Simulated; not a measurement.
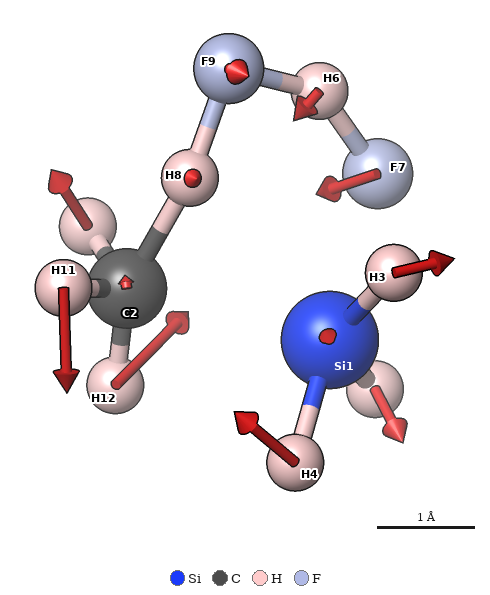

A constrained relaxation of CH$_{8}$F$_{2}$Si. The starting structure is drawn; red arrows show the displacements, 3 times their true length. The two geometries are superimposed by the best rigid fit.

Style: ball-and-stick. Shown face on.

The reaction that was planned forms Si1–F7, H6–F9, C2–H8 and breaks Si1–C2, H6–F7, H8–F9 (atoms numbered from 1 in input order).

Method: RKS PBE0-D4/def2-SVP. Settings: held fixed: the distance between atoms 1 (Si) and 7 (F), the distance between atoms 6 (H) and 9 (F), the distance between atoms 2 (C) and 8 (H), the distance between atoms 1 (Si) and 2 (C), the distance between atoms 6 (H) and 7 (F), the distance between atoms 8 (H) and 9 (F), counting from 1; force threshold 0.08 eV/Å; at most 120 steps.

### Which element moves most?

Hydrogen: up to 0.51 Å, against 0.30 Å for fluorine.

### What happened in the run?

An H atom moves most after the best rigid fit: 0.51 Å. Largest moves by element: H 0.51 Å, F 0.30 Å, Si 0.06 Å, C 0.05 Å. Some distances before and after: H–Si 2.221 → 2.166 Å, H–Si 1.452 → 1.486 Å, C–H 1.085 → 1.107 Å, H–Si 1.492 → 1.511 Å. Bond angles that change, for instance: H–C–H 158.4° → 139.7°, H–C–H 90.4° → 107.0°, H–Si–H 133.4° → 120.1°. The optimiser took 8 steps.

Timing: the PBE0-D4/def2-SVP run behind this (12 atoms in its input) took 13 s of wall time on 4 threads (processor not recorded). The program was a development build.
